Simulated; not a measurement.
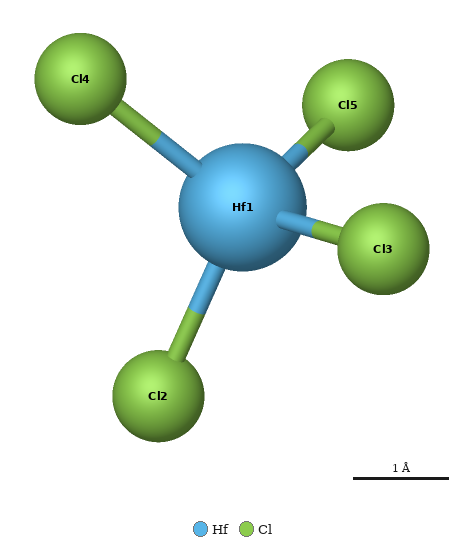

Figure 1. The input geometry (ball-and-stick view, seen at a tilt; atoms are numbered from 1 in the order of the input). Sticks mark near contacts.

**Molecular dynamics of HfCl4 (part 1 of 6)**

- system: HfCl4
- method: RKS LDA/def2-SVP

It belongs to a series of runs on one base structure; here: dynamics from the start. Figures and captions count atoms from 1; the log counts them from 0 in places.

### Input
```yaml
crystal:
  periodic: [false, false, false]
  atoms:
    - { symbol: Hf, position_ang: [0.000561, 0.0, 0.000489] }
    - { symbol: Cl, position_ang: [0.000182, 0.0, 2.312686] }
    - { symbol: Cl, position_ang: [2.180612, 0.0, -0.770004] }
    - { symbol: Cl, position_ang: [-1.089378, 1.887857, -0.770385] }
    - { symbol: Cl, position_ang: [-1.089378, -1.887857, -0.770385] }
basis:
  gaussian: { orbitals: def2-SVP }
hamiltonian:
  xc: lda
md:
  timestep: 2.0
  n_steps: 500
  ensemble: nvt_nose_hoover
  temperature: 300.0
  initial_velocities: maxwell_boltzmann
  seed: 384209
  nose_hoover: { tau: 20.0, chain_length: 3 }
  temperature_schedule:
    - { n_steps: 125, end_temperature: 300.0 }
    - { n_steps: 375, end_temperature: 10.0 }
```

Run on 2 threads of Arm Neoverse V2, 24 GiB of memory available, shared host.

Run as:
```bash
dft run input.yaml --threads 2 --pin off --max-ram 3072MiB --backend cpu --events-out ev --progress --plain --runs-dir out
```

### What the program printed
```
Engine: dft, aarch64-unknown-linux-gnu
Functional definition: SPW92
  exchange = slater_x
  correlation = pw_c
1094 factors; their error is unknown
mean field evaluation 1: about -51224.8821 eV, gradient 1.8e1 eV
mean field evaluation 2: about -51224.3039 eV, gradient 2.4e1 eV
mean field evaluation 4: about -51225.6785 eV, gradient 1.3e0 eV
mean field evaluation 8: about -51225.5927 eV, gradient 8.2e-3 eV
mean field -51225.59269972 eV, -1882.5058097609 hartree, gradient 1.7e-5 eV, S^2 0.000000; 0 other end points of the search recorded, 0 dependent functions left out
the calculation of the forces begins
reference -51225.59277007 eV, -1882.5058123464 hartree; 40, 40 occupied and 64, 64 virtual orbitals, 1094 factors
md step     0: t =     0.00 fs  T =   300.0 K (target 300.0 K)  F+E_penalty+E_count = -51225.59269972 eV  E_kin = 0.116334 eV  conserved = -51225.47636572 eV  (25 SCF iters)
these checks for a lower state are left out or cut short: starts, cluster_reference, orbital_swaps, neighbouring_geometries, increment
1094 factors; their error is unknown
mean field evaluation 16: about -51225.6799 eV, gradient 9.9e0 eV
mean field -51225.59147598 eV, -1882.5057647892 hartree, gradient 7.8e-6 eV, S^2 0.000000; 0 other end points of the search recorded, 0 dependent functions left out
the calculation of the forces begins
reference -51225.59154633 eV, -1882.5057673745 hartree; 40, 40 occupied and 64, 64 virtual orbitals, 1094 factors
md step     1: t =     2.00 fs  T =   296.9 K (target 300.0 K)  F+E_penalty+E_count = -51225.59147598 eV  E_kin = 0.115118 eV  conserved = -51225.47636091 eV  (30 SCF iters)
[... from here on the SCF iterations and repeated set-up lines of each step are left out, up to the last step ...]
md step     2: t =     4.00 fs  T =   287.7 K (target 300.0 K)  F+E_penalty+E_count = -51225.58788642 eV  E_kin = 0.111579 eV  conserved = -51225.47634319 eV  (30 SCF iters)
md step     3: t =     6.00 fs  T =   273.5 K (target 300.0 K)  F+E_penalty+E_count = -51225.58221859 eV  E_kin = 0.106066 eV  conserved = -51225.47631376 eV  (31 SCF iters)
md step     4: t =     8.00 fs  T =   255.6 K (target 300.0 K)  F+E_penalty+E_count = -51225.57494064 eV  E_kin = 0.099135 eV  conserved = -51225.47627492 eV  (31 SCF iters)
md step     5: t =    10.00 fs  T =   235.9 K (target 300.0 K)  F+E_penalty+E_count = -51225.56665839 eV  E_kin = 0.091483 eV  conserved = -51225.47623039 eV  (31 SCF iters)
md step     6: t =    12.00 fs  T =   216.3 K (target 300.0 K)  F+E_penalty+E_count = -51225.55805759 eV  E_kin = 0.083882 eV  conserved = -51225.47618405 eV  (30 SCF iters)
md step     7: t =    14.00 fs  T =   198.8 K (target 300.0 K)  F+E_penalty+E_count = -51225.54984070 eV  E_kin = 0.077105 eV  conserved = -51225.47614050 eV  (31 SCF iters)
md step     8: t =    16.00 fs  T =   185.4 K (target 300.0 K)  F+E_penalty+E_count = -51225.54266189 eV  E_kin = 0.071885 eV  conserved = -51225.47610395 eV  (31 SCF iters)
md step     9: t =    18.00 fs  T =   177.6 K (target 300.0 K)  F+E_penalty+E_count = -51225.53706923 eV  E_kin = 0.068873 eV  conserved = -51225.47607844 eV  (31 SCF iters)
md step    10: t =    20.00 fs  T =   177.0 K (target 300.0 K)  F+E_penalty+E_count = -51225.53345638 eV  E_kin = 0.068640 eV  conserved = -51225.47606650 eV  (31 SCF iters)
md step    11: t =    22.00 fs  T =   184.9 K (target 300.0 K)  F+E_penalty+E_count = -51225.53202945 eV  E_kin = 0.071683 eV  conserved = -51225.47606948 eV  (30 SCF iters)
md step    12: t =    24.00 fs  T =   202.3 K (target 300.0 K)  F+E_penalty+E_count = -51225.53278725 eV  E_kin = 0.078455 eV  conserved = -51225.47608719 eV  (31 SCF iters)
md step    13: t =    26.00 fs  T =   230.5 K (target 300.0 K)  F+E_penalty+E_count = -51225.53551314 eV  E_kin = 0.089370 eV  conserved = -51225.47611790 eV  (30 SCF iters)
md step    14: t =    28.00 fs  T =   270.2 K (target 300.0 K)  F+E_penalty+E_count = -51225.53977378 eV  E_kin = 0.104766 eV  conserved = -51225.47615842 eV  (31 SCF iters)
md step    15: t =    30.00 fs  T =   321.7 K (target 300.0 K)  F+E_penalty+E_count = -51225.54492097 eV  E_kin = 0.124745 eV  conserved = -51225.47620449 eV  (31 SCF iters)
md step    16: t =    32.00 fs  T =   383.9 K (target 300.0 K)  F+E_penalty+E_count = -51225.55009926 eV  E_kin = 0.148855 eV  conserved = -51225.47625029 eV  (46 SCF iters)
md step    17: t =    34.00 fs  T =   453.1 K (target 300.0 K)  F+E_penalty+E_count = -51225.55427799 eV  E_kin = 0.175704 eV  conserved = -51225.47628995 eV  (30 SCF iters)
md step    18: t =    36.00 fs  T =   522.8 K (target 300.0 K)  F+E_penalty+E_count = -51225.55633074 eV  E_kin = 0.202734 eV  conserved = -51225.47631748 eV  (30 SCF iters)
md step    19: t =    38.00 fs  T =   584.0 K (target 300.0 K)  F+E_penalty+E_count = -51225.55518085 eV  E_kin = 0.226467 eV  conserved = -51225.47632812 eV  (30 SCF iters)
md step    20: t =    40.00 fs  T =   627.5 K (target 300.0 K)  F+E_penalty+E_count = -51225.54999282 eV  E_kin = 0.243313 eV  conserved = -51225.47631870 eV  (29 SCF iters)
md step    21: t =    42.00 fs  T =   646.2 K (target 300.0 K)  F+E_penalty+E_count = -51225.54035483 eV  E_kin = 0.250590 eV  conserved = -51225.47628848 eV  (29 SCF iters)
md step    22: t =    44.00 fs  T =   637.7 K (target 300.0 K)  F+E_penalty+E_count = -51225.52638772 eV  E_kin = 0.247281 eV  conserved = -51225.47623944 eV  (29 SCF iters)
md step    23: t =    46.00 fs  T =   604.0 K (target 300.0 K)  F+E_penalty+E_count = -51225.50874401 eV  E_kin = 0.234205 eV  conserved = -51225.47617524 eV  (29 SCF iters)
md step    24: t =    48.00 fs  T =   550.9 K (target 300.0 K)  F+E_penalty+E_count = -51225.48850578 eV  E_kin = 0.213632 eV  conserved = -51225.47610124 eV  (30 SCF iters)
md step    25: t =    50.00 fs  T =   486.3 K (target 300.0 K)  F+E_penalty+E_count = -51225.46701631 eV  E_kin = 0.188589 eV  conserved = -51225.47602338 eV  (30 SCF iters)
md step    26: t =    52.00 fs  T =   418.2 K (target 300.0 K)  F+E_penalty+E_count = -51225.44569442 eV  E_kin = 0.162158 eV  conserved = -51225.47594833 eV  (31 SCF iters)
md step    27: t =    54.00 fs  T =   353.2 K (target 300.0 K)  F+E_penalty+E_count = -51225.42586690 eV  E_kin = 0.136964 eV  conserved = -51225.47588130 eV  (31 SCF iters)
md step    28: t =    56.00 fs  T =   296.3 K (target 300.0 K)  F+E_penalty+E_count = -51225.40864812 eV  E_kin = 0.114916 eV  conserved = -51225.47582811 eV  (31 SCF iters)
md step    29: t =    58.00 fs  T =   250.6 K (target 300.0 K)  F+E_penalty+E_count = -51225.39486266 eV  E_kin = 0.097191 eV  conserved = -51225.47579198 eV  (31 SCF iters)
md step    30: t =    60.00 fs  T =   217.5 K (target 300.0 K)  F+E_penalty+E_count = -51225.38501483 eV  E_kin = 0.084334 eV  conserved = -51225.47577546 eV  (31 SCF iters)
md step    31: t =    62.00 fs  T =   197.1 K (target 300.0 K)  F+E_penalty+E_count = -51225.37928476 eV  E_kin = 0.076416 eV  conserved = -51225.47577926 eV  (30 SCF iters)
md step    32: t =    64.00 fs  T =   188.7 K (target 300.0 K)  F+E_penalty+E_count = -51225.37754474 eV  E_kin = 0.073165 eV  conserved = -51225.47580245 eV  (31 SCF iters)
md step    33: t =    66.00 fs  T =   191.0 K (target 300.0 K)  F+E_penalty+E_count = -51225.37938785 eV  E_kin = 0.074064 eV  conserved = -51225.47584303 eV  (31 SCF iters)
md step    34: t =    68.00 fs  T =   202.2 K (target 300.0 K)  F+E_penalty+E_count = -51225.38416375 eV  E_kin = 0.078405 eV  conserved = -51225.47589777 eV  (31 SCF iters)
md step    35: t =    70.00 fs  T =   220.0 K (target 300.0 K)  F+E_penalty+E_count = -51225.39102204 eV  E_kin = 0.085321 eV  conserved = -51225.47596181 eV  (31 SCF iters)
md step    36: t =    72.00 fs  T =   241.9 K (target 300.0 K)  F+E_penalty+E_count = -51225.39896612 eV  E_kin = 0.093811 eV  conserved = -51225.47603070 eV  (31 SCF iters)
md step    37: t =    74.00 fs  T =   265.0 K (target 300.0 K)  F+E_penalty+E_count = -51225.40691302 eV  E_kin = 0.102770 eV  conserved = -51225.47609930 eV  (31 SCF iters)
md step    38: t =    76.00 fs  T =   286.4 K (target 300.0 K)  F+E_penalty+E_count = -51225.41376397 eV  E_kin = 0.111048 eV  conserved = -51225.47616228 eV  (31 SCF iters)
md step    39: t =    78.00 fs  T =   303.1 K (target 300.0 K)  F+E_penalty+E_count = -51225.41848253 eV  E_kin = 0.117539 eV  conserved = -51225.47621487 eV  (30 SCF iters)
md step    40: t =    80.00 fs  T =   312.8 K (target 300.0 K)  F+E_penalty+E_count = -51225.42017502 eV  E_kin = 0.121288 eV  conserved = -51225.47625258 eV  (30 SCF iters)
md step    41: t =    82.00 fs  T =   313.6 K (target 300.0 K)  F+E_penalty+E_count = -51225.41816800 eV  E_kin = 0.121610 eV  conserved = -51225.47627112 eV  (29 SCF iters)
md step    42: t =    84.00 fs  T =   304.8 K (target 300.0 K)  F+E_penalty+E_count = -51225.41207453 eV  E_kin = 0.118202 eV  conserved = -51225.47626697 eV  (30 SCF iters)
md step    43: t =    86.00 fs  T =   286.8 K (target 300.0 K)  F+E_penalty+E_count = -51225.40183752 eV  E_kin = 0.111209 eV  conserved = -51225.47623785 eV  (29 SCF iters)
md step    44: t =    88.00 fs  T =   261.0 K (target 300.0 K)  F+E_penalty+E_count = -51225.38773772 eV  E_kin = 0.101227 eV  conserved = -51225.47618253 eV  (30 SCF iters)
md step    45: t =    90.00 fs  T =   230.0 K (target 300.0 K)  F+E_penalty+E_count = -51225.37035985 eV  E_kin = 0.089205 eV  conserved = -51225.47610201 eV  (30 SCF iters)
md step    46: t =    92.00 fs  T =   196.5 K (target 300.0 K)  F+E_penalty+E_count = -51225.35052051 eV  E_kin = 0.076193 eV  conserved = -51225.47599926 eV  (29 SCF iters)
md step    47: t =    94.00 fs  T =   162.6 K (target 300.0 K)  F+E_penalty+E_count = -51225.32919372 eV  E_kin = 0.063039 eV  conserved = -51225.47587930 eV  (48 SCF iters)
md step    48: t =    96.00 fs  T =   129.5 K (target 300.0 K)  F+E_penalty+E_count = -51225.30748585 eV  E_kin = 0.050212 eV  conserved = -51225.47574871 eV  (31 SCF iters)
md step    49: t =    98.00 fs  T =    97.8 K (target 300.0 K)  F+E_penalty+E_count = -51225.28669112 eV  E_kin = 0.037944 eV  conserved = -51225.47561674 eV  (30 SCF iters)
md step    50: t =   100.00 fs  T =    68.9 K (target 300.0 K)  F+E_penalty+E_count = -51225.26838434 eV  E_kin = 0.026705 eV  conserved = -51225.47549514 eV  (31 SCF iters)
md step    51: t =   102.00 fs  T =    45.9 K (target 300.0 K)  F+E_penalty+E_count = -51225.25443079 eV  E_kin = 0.017795 eV  conserved = -51225.47539861 eV  (31 SCF iters)
md step    52: t =   104.00 fs  T =    34.9 K (target 300.0 K)  F+E_penalty+E_count = -51225.24677614 eV  E_kin = 0.013523 eV  conserved = -51225.47534354 eV  (30 SCF iters)
md step    53: t =   106.00 fs  T =    42.9 K (target 300.0 K)  F+E_penalty+E_count = -51225.24701496 eV  E_kin = 0.016637 eV  conserved = -51225.47534205 eV  (31 SCF iters)
md step    54: t =   108.00 fs  T =    75.7 K (target 300.0 K)  F+E_penalty+E_count = -51225.25592800 eV  E_kin = 0.029363 eV  conserved = -51225.47539871 eV  (31 SCF iters)
md step    55: t =   110.00 fs  T =   135.8 K (target 300.0 K)  F+E_penalty+E_count = -51225.27319122 eV  E_kin = 0.052666 eV  conserved = -51225.47550708 eV  (31 SCF iters)
md step    56: t =   112.00 fs  T =   221.7 K (target 300.0 K)  F+E_penalty+E_count = -51225.29733937 eV  E_kin = 0.085954 eV  conserved = -51225.47565059 eV  (31 SCF iters)
md step    57: t =   114.00 fs  T =   327.6 K (target 300.0 K)  F+E_penalty+E_count = -51225.32595018 eV  E_kin = 0.127027 eV  conserved = -51225.47580645 eV  (30 SCF iters)
md step    58: t =   116.00 fs  T =   443.9 K (target 300.0 K)  F+E_penalty+E_count = -51225.35598531 eV  E_kin = 0.172138 eV  conserved = -51225.47595119 eV  (30 SCF iters)
md step    59: t =   118.00 fs  T =   557.7 K (target 300.0 K)  F+E_penalty+E_count = -51225.38422731 eV  E_kin = 0.216266 eV  conserved = -51225.47606431 eV  (29 SCF iters)
md step    60: t =   120.00 fs  T =   654.4 K (target 300.0 K)  F+E_penalty+E_count = -51225.40775565 eV  E_kin = 0.253750 eV  conserved = -51225.47613404 eV  (30 SCF iters)
md step    61: t =   122.00 fs  T =   720.3 K (target 300.0 K)  F+E_penalty+E_count = -51225.42437409 eV  E_kin = 0.279332 eV  conserved = -51225.47615786 eV  (30 SCF iters)
md step    62: t =   124.00 fs  T =   746.3 K (target 300.0 K)  F+E_penalty+E_count = -51225.43290615 eV  E_kin = 0.289401 eV  conserved = -51225.47614036 eV  (30 SCF iters)
md step    63: t =   126.00 fs  T =   729.8 K (target 300.0 K)  F+E_penalty+E_count = -51225.43330080 eV  E_kin = 0.282996 eV  conserved = -51225.47608989 eV  (30 SCF iters)
md step    64: t =   128.00 fs  T =   675.9 K (target 300.0 K)  F+E_penalty+E_count = -51225.42653683 eV  E_kin = 0.262108 eV  conserved = -51225.47601591 eV  (29 SCF iters)
md step    65: t =   130.00 fs  T =   595.9 K (target 300.0 K)  F+E_penalty+E_count = -51225.41435828 eV  E_kin = 0.231071 eV  conserved = -51225.47592761 eV  (30 SCF iters)
md step    66: t =   132.00 fs  T =   503.5 K (target 300.0 K)  F+E_penalty+E_count = -51225.39891733 eV  E_kin = 0.195249 eV  conserved = -51225.47583274 eV  (30 SCF iters)
md step    67: t =   134.00 fs  T =   411.7 K (target 300.0 K)  F+E_penalty+E_count = -51225.38242662 eV  E_kin = 0.159635 eV  conserved = -51225.47573817 eV  (29 SCF iters)
md step    68: t =   136.00 fs  T =   329.9 K (target 300.0 K)  F+E_penalty+E_count = -51225.36689684 eV  E_kin = 0.127918 eV  conserved = -51225.47564875 eV  (30 SCF iters)
md step    69: t =   138.00 fs  T =   263.7 K (target 300.0 K)  F+E_penalty+E_count = -51225.35399343 eV  E_kin = 0.102259 eV  conserved = -51225.47556988 eV  (31 SCF iters)
md step    70: t =   140.00 fs  T =   215.5 K (target 300.0 K)  F+E_penalty+E_count = -51225.34498588 eV  E_kin = 0.083581 eV  conserved = -51225.47550632 eV  (31 SCF iters)
md step    71: t =   142.00 fs  T =   185.7 K (target 300.0 K)  F+E_penalty+E_count = -51225.34075274 eV  E_kin = 0.072018 eV  conserved = -51225.47546222 eV  (31 SCF iters)
md step    72: t =   144.00 fs  T =   173.5 K (target 300.0 K)  F+E_penalty+E_count = -51225.34180231 eV  E_kin = 0.067284 eV  conserved = -51225.47544081 eV  (31 SCF iters)
md step    73: t =   146.00 fs  T =   177.6 K (target 300.0 K)  F+E_penalty+E_count = -51225.34828874 eV  E_kin = 0.068874 eV  conserved = -51225.47544415 eV  (31 SCF iters)
md step    74: t =   148.00 fs  T =   196.3 K (target 300.0 K)  F+E_penalty+E_count = -51225.36001954 eV  E_kin = 0.076112 eV  conserved = -51225.47547285 eV  (31 SCF iters)
md step    75: t =   150.00 fs  T =   227.2 K (target 300.0 K)  F+E_penalty+E_count = -51225.37646054 eV  E_kin = 0.088121 eV  conserved = -51225.47552586 eV  (31 SCF iters)
md step    76: t =   152.00 fs  T =   267.6 K (target 300.0 K)  F+E_penalty+E_count = -51225.39674819 eV  E_kin = 0.103754 eV  conserved = -51225.47560048 eV  (30 SCF iters)
md step    77: t =   154.00 fs  T =   313.4 K (target 300.0 K)  F+E_penalty+E_count = -51225.41972021 eV  E_kin = 0.121535 eV  conserved = -51225.47569231 eV  (31 SCF iters)
md step    78: t =   156.00 fs  T =   360.2 K (target 300.0 K)  F+E_penalty+E_count = -51225.44397525 eV  E_kin = 0.139665 eV  conserved = -51225.47579562 eV  (31 SCF iters)
md step    79: t =   158.00 fs  T =   402.6 K (target 300.0 K)  F+E_penalty+E_count = -51225.46796798 eV  E_kin = 0.156116 eV  conserved = -51225.47590306 eV  (46 SCF iters)
md step    80: t =   160.00 fs  T =   435.5 K (target 300.0 K)  F+E_penalty+E_count = -51225.49014271 eV  E_kin = 0.168862 eV  conserved = -51225.47600751 eV  (30 SCF iters)
md step    81: t =   162.00 fs  T =   454.4 K (target 300.0 K)  F+E_penalty+E_count = -51225.50909035 eV  E_kin = 0.176199 eV  conserved = -51225.47610078 eV  (30 SCF iters)
md step    82: t =   164.00 fs  T =   456.7 K (target 300.0 K)  F+E_penalty+E_count = -51225.52371152 eV  E_kin = 0.177087 eV  conserved = -51225.47617569 eV  (30 SCF iters)
md step    83: t =   166.00 fs  T =   442.0 K (target 300.0 K)  F+E_penalty+E_count = -51225.53334984 eV  E_kin = 0.171389 eV  conserved = -51225.47622688 eV  (30 SCF iters)
md step    84: t =   168.00 fs  T =   412.3 K (target 300.0 K)  F+E_penalty+E_count = -51225.53786466 eV  E_kin = 0.159895 eV  conserved = -51225.47625072 eV  (30 SCF iters)
md step    85: t =   170.00 fs  T =   371.6 K (target 300.0 K)  F+E_penalty+E_count = -51225.53762825 eV  E_kin = 0.144109 eV  conserved = -51225.47624640 eV  (30 SCF iters)
md step    86: t =   172.00 fs  T =   324.6 K (target 300.0 K)  F+E_penalty+E_count = -51225.53344891 eV  E_kin = 0.125881 eV  conserved = -51225.47621612 eV  (29 SCF iters)
md step    87: t =   174.00 fs  T =   276.0 K (target 300.0 K)  F+E_penalty+E_count = -51225.52644422 eV  E_kin = 0.107041 eV  conserved = -51225.47616523 eV  (30 SCF iters)
md step    88: t =   176.00 fs  T =   229.9 K (target 300.0 K)  F+E_penalty+E_count = -51225.51789406 eV  E_kin = 0.089148 eV  conserved = -51225.47610080 eV  (30 SCF iters)
md step    89: t =   178.00 fs  T =   189.3 K (target 300.0 K)  F+E_penalty+E_count = -51225.50910285 eV  E_kin = 0.073395 eV  conserved = -51225.47603186 eV  (31 SCF iters)
md step    90: t =   180.00 fs  T =   156.3 K (target 300.0 K)  F+E_penalty+E_count = -51225.50128053 eV  E_kin = 0.060625 eV  conserved = -51225.47596735 eV  (30 SCF iters)
md step    91: t =   182.00 fs  T =   132.5 K (target 300.0 K)  F+E_penalty+E_count = -51225.49544857 eV  E_kin = 0.051392 eV  conserved = -51225.47591518 eV  (30 SCF iters)
md step    92: t =   184.00 fs  T =   118.7 K (target 300.0 K)  F+E_penalty+E_count = -51225.49236935 eV  E_kin = 0.046016 eV  conserved = -51225.47588192 eV  (30 SCF iters)
md step    93: t =   186.00 fs  T =   115.0 K (target 300.0 K)  F+E_penalty+E_count = -51225.49249667 eV  E_kin = 0.044611 eV  conserved = -51225.47587125 eV  (31 SCF iters)
md step    94: t =   188.00 fs  T =   121.5 K (target 300.0 K)  F+E_penalty+E_count = -51225.49595140 eV  E_kin = 0.047100 eV  conserved = -51225.47588399 eV  (31 SCF iters)
md step    95: t =   190.00 fs  T =   137.2 K (target 300.0 K)  F+E_penalty+E_count = -51225.50252293 eV  E_kin = 0.053210 eV  conserved = -51225.47591806 eV  (31 SCF iters)
md step    96: t =   192.00 fs  T =   161.1 K (target 300.0 K)  F+E_penalty+E_count = -51225.51169767 eV  E_kin = 0.062468 eV  conserved = -51225.47596884 eV  (31 SCF iters)
md step    97: t =   194.00 fs  T =   191.4 K (target 300.0 K)  F+E_penalty+E_count = -51225.52271295 eV  E_kin = 0.074209 eV  conserved = -51225.47602985 eV  (31 SCF iters)
```

Run time: the LDA/def2-SVP dynamics run behind this (5 atoms in its input) took 11 min of wall time on 2 threads of Arm Neoverse V2. The machine was shared, so the time is rough. The program was a development build.
